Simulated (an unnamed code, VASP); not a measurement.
# Cross-check of FeRu35 between VASP and the unnamed code

One calculation is typed for both programs; each brings its own data sets and cutoff. How far apart do they land? The structure shown is the end of the VASP relaxation below.

Method: plane waves, with VASP 6.6.1 beside it; single point at PBEsol, in the unnamed code.

## 1. The starting structure

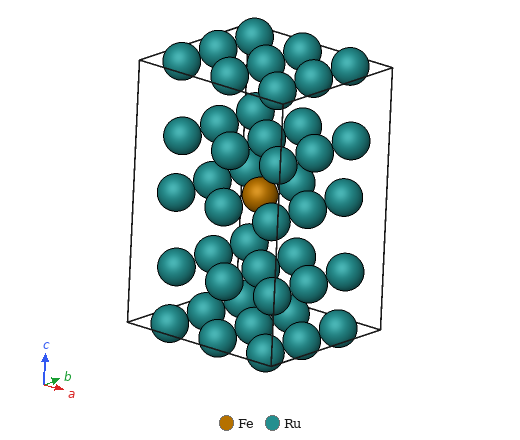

Start, viewed slightly off an axis; iron orange, ruthenium teal. Some periodic images of atoms are drawn too.

The cell holds 36 atoms: 1 Fe and 35 Ru. Cell: a = 8.058 Å, b = 8.058 Å, c = 8.466 Å, α = 90.0°, β = 90.0°, γ = 120.0°. It derives from Ru. Nearest the centre at fractional (0.000, 0.000, 0.000): Fe1 at 0.00 Å, Ru36 at 2.60 Å, Ru19 at 2.60 Å, Ru24 at 2.60 Å, Ru23 at 2.60 Å, Ru35 at 2.60 Å, Ru20 at 2.60 Å, Ru9 at 2.67 Å.

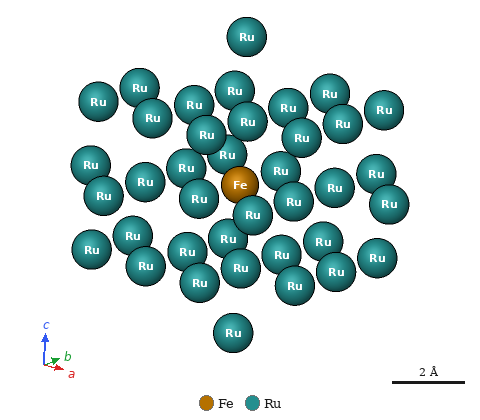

The atoms within 5 Å of the centre.

## 2. VASP: relaxation, PBEsol

This run makes the geometry at which the two programs are then compared.

Lines of VASP's logs that name or quote its potential files are left out.

INCAR

```
SYSTEM = FeRu35
PREC = Normal
ENCUT = 300
EDIFF = 1E-05
NELM = 120
ISMEAR = 1
SIGMA = 0.2
LREAL = Auto
ALGO = Fast
GGA = PS
NBANDS = 176
ISPIN = 2
MAGMOM = 0.6 0 0 0 0 0 0 0 0 0 0 0 0 0 0 0 0 0 0 0.6 0 0 0 0 0 0 0 0 0 0 0 0 0 0 0.6 0.6
LASPH = .TRUE.
LMAXMIX = 4
LORBIT = 11
LWAVE = .FALSE.
LCHARG = .TRUE.
KPAR = 4
NCORE = 2
IBRION = 2
NSW = 50
ISIF = 2
EDIFFG = -0.03
POTIM = 0.4
MAXMIX = 40
ISYM = 2
```

POSCAR

```
FeRu35
1.0
    8.0578742847      0.0000000000      0.0000000000
   -4.0289371425      6.9783238311      0.0000000000
    0.0000000000      0.0000000000      8.4663850394
Fe Ru
1 35
Direct
    0.0000000000      0.0000000000      0.0000000000
    0.0000000000      0.0000000000      0.5000000000
    0.0000000000      0.3333333300      0.0000000000
    0.0000000000      0.3333333300      0.5000000000
    0.0000000000      0.6666666700      0.0000000000
    0.0000000000      0.6666666700      0.5000000000
    0.3333333300      0.0000000000      0.0000000000
    0.3333333300      0.0000000000      0.5000000000
    0.3333333300      0.3333333300      0.0000000000
    0.3333333300      0.3333333300      0.5000000000
    0.3333333300      0.6666666700      0.0000000000
    0.3333333300      0.6666666700      0.5000000000
    0.6666666700      0.0000000000      0.0000000000
    0.6666666700      0.0000000000      0.5000000000
    0.6666666700      0.3333333300      0.0000000000
    0.6666666700      0.3333333300      0.5000000000
    0.6666666700      0.6666666700      0.0000000000
    0.6666666700      0.6666666700      0.5000000000
    0.1111111100      0.2222222200      0.2500000000
    0.1111111100      0.2222222200      0.7500000000
    0.1111111100      0.5555555600      0.2500000000
    0.1111111100      0.5555555600      0.7500000000
    0.1111111100      0.8888888900      0.2500000000
    0.1111111100      0.8888888900      0.7500000000
    0.4444444400      0.2222222200      0.2500000000
    0.4444444400      0.2222222200      0.7500000000
    0.4444444400      0.5555555600      0.2500000000
    0.4444444400      0.5555555600      0.7500000000
    0.4444444400      0.8888888900      0.2500000000
    0.4444444400      0.8888888900      0.7500000000
    0.7777777800      0.2222222200      0.2500000000
    0.7777777800      0.2222222200      0.7500000000
    0.7777777800      0.5555555600      0.2500000000
    0.7777777800      0.5555555600      0.7500000000
    0.7777777800      0.8888888900      0.2500000000
    0.7777777800      0.8888888900      0.7500000000
```

KPOINTS

```
Automatic mesh
0
Gamma
5 5 4
0 0 0
```

Potentials, in the order of the species: Fe and Ru (PBE family, release 64).

On the command line:

```console
> mpirun -np 8 vasp_std
```

Numbers of over 12 decimals in the logs are rounded to 6 here.

Output:

```text
[banner, memory and clock lines left out]
running    8 mpi-ranks, on    1 nodes
[...]
|                                                                             |
|               ----> ADVICE to this user running VASP <----                  |
|                                                                             |
|     You enforced a specific xc type in the INCAR file but a different       |
|     [... a line on the potential file left out ...]
|     I HOPE YOU KNOW WHAT YOU ARE DOING!                                     |
|                                                                             |

 LDA part: xc-table for (Slater+PW92), standard interpolation
 POSCAR, INCAR and KPOINTS ok, starting setup
[...]
entering main loop
       N       E                     dE             d eps       ncg     rms          rms(c)
DAV:   1     0.132061483985E+04    0.13206E+04   -0.93440E+04 36392   0.102E+03
DAV:   2    -0.254383687516E+03   -0.15750E+04   -0.14779E+04 36664   0.276E+02
DAV:   3    -0.388121825639E+03   -0.13374E+03   -0.12459E+03 53592   0.701E+01
DAV:   4    -0.396027085100E+03   -0.79053E+01   -0.76599E+01 49616   0.181E+01
[...]
RMM:  29    -0.365928842083E+03    0.26290E-03   -0.35128E-03 58609   0.105E-01    0.536E-02
RMM:  30    -0.365928844616E+03   -0.25323E-05   -0.14931E-03 52788   0.622E-02    0.755E-02
RMM:  31    -0.365928846264E+03   -0.16482E-05   -0.62183E-05 27516   0.128E-02
   1 F= -.36592885E+03 E0= -.36593203E+03  d E =-.365929E+03  mag=     0.0060
[... from here on, the cycles between the ionic steps are left out ...]
   2 F= -.36596760E+03 E0= -.36597127E+03  d E =-.387507E-01  mag=     0.0085
   3 F= -.36596956E+03 E0= -.36597334E+03  d E =-.407162E-01  mag=    -0.0213
   4 F= -.36596985E+03 E0= -.36597361E+03  d E =-.410057E-01  mag=    -0.0155
   5 F= -.36596984E+03 E0= -.36597361E+03  d E =-.409981E-01  mag=    -0.0083
   6 F= -.36597102E+03 E0= -.36597479E+03  d E =-.117740E-02  mag=    -0.0138
   7 F= -.36597113E+03 E0= -.36597489E+03  d E =-.128466E-02  mag=     0.0005
   8 F= -.36597136E+03 E0= -.36597510E+03  d E =-.227987E-03  mag=     0.0140
   9 F= -.36597140E+03 E0= -.36597516E+03  d E =-.271908E-03  mag=    -0.0020
[...]
reached required accuracy - stopping structural energy minimisation
```

Hardware: 8 MPI ranks of Intel Xeon 6975P-C (Granite Rapids), shared host.

Parts of OUTCAR (step 2):

```text
  Total      -10.4479374    -10.4452856     -4.5586855      0.0023042     -0.0000158      0.0000134
  in kB      -35.1618344    -35.1529096    -15.3419511      0.0077546     -0.0000531      0.0000450
  external PRESSURE =     -28.5522317 kB  Pullay stress =       0.0000000 kB

 POSITION                                       TOTAL-FORCE (eV/Angst)
 -----------------------------------------------------------------------------------
     -0.00000      0.00000      0.00000         0.000002     -0.000031      0.000001
      0.00000      0.00000      4.23319         0.000006     -0.000013     -0.000006
      6.72153      2.31320      0.00000        -0.002082      0.009606      0.000001
     -1.33888      2.32429      4.23319         0.003021      0.007741      0.000001
      5.36406      4.66442      0.00000         0.007282     -0.006590     -0.000004
     -2.68549      4.65668      4.23319         0.008204     -0.001248      0.000006
      2.67146      0.00071      0.00000         0.009357     -0.003035      0.000002
     -1.34661      6.97568      4.23319         0.005181     -0.006490      0.000000
      1.33634      2.31320      8.46638         0.002068      0.009633      0.000003
      1.33888      2.32429      4.23319        -0.003022      0.007734     -0.000008
     -0.00000      4.65222      0.00000         0.000017     -0.000001     -0.000004
     -0.00000      4.65222      4.23319         0.000014     -0.000011      0.000005
      5.38641      0.00071      0.00000        -0.009345     -0.003016     -0.000007
      1.34661      6.97569      4.23319        -0.005186     -0.006486      0.000004
[...]
-----------------------------------------------------------------------------------
    total drift:                                0.000004     -0.000011     -0.000004

  FREE ENERGIE OF THE ION-ELECTRON SYSTEM (eV)
  ---------------------------------------------------
  free  energy   TOTEN  =      -365.9714008827 eV

  energy  without entropy=     -365.9826778609  energy(sigma->0) =     -365.97515988

 reached required accuracy - stopping structural energy minimisation

 magnetization (x)
# of ion       s       p       d       tot
------------------------------------------
    1       -0.000  -0.000  -0.014  -0.015
    2       -0.000   0.000  -0.001  -0.001
    3        0.000   0.000   0.000   0.000
    4        0.000  -0.000   0.000   0.000
    5        0.000   0.000   0.000   0.000
    6        0.000  -0.000   0.000   0.000
    7        0.000   0.000   0.000   0.000
    8        0.000  -0.000   0.000   0.000
    9        0.000   0.000   0.000   0.000
   10        0.000  -0.000   0.000   0.000
   11        0.000   0.000   0.000   0.000
   12        0.000  -0.000   0.000   0.000
   13        0.000   0.000   0.000   0.000
[...]
--------------------------------------------------
tot          0.000   0.001  -0.010  -0.009

[... 1 further part left out ...]
```

[end of part 1 of 2]

[Lines on the potential files, build, host, timing and source positions are cut from VASP's logs without a mark.]

[Logs are printed without paths, hosts, clocks, repeated set-up lines and the standing remarks that a program may print on its own settings, such as how far it seeks lower states.]

[Hosts, paths, dates, database ids (printed as entryN), source tags and the programs' standing remarks are cut or masked in the printed files.]
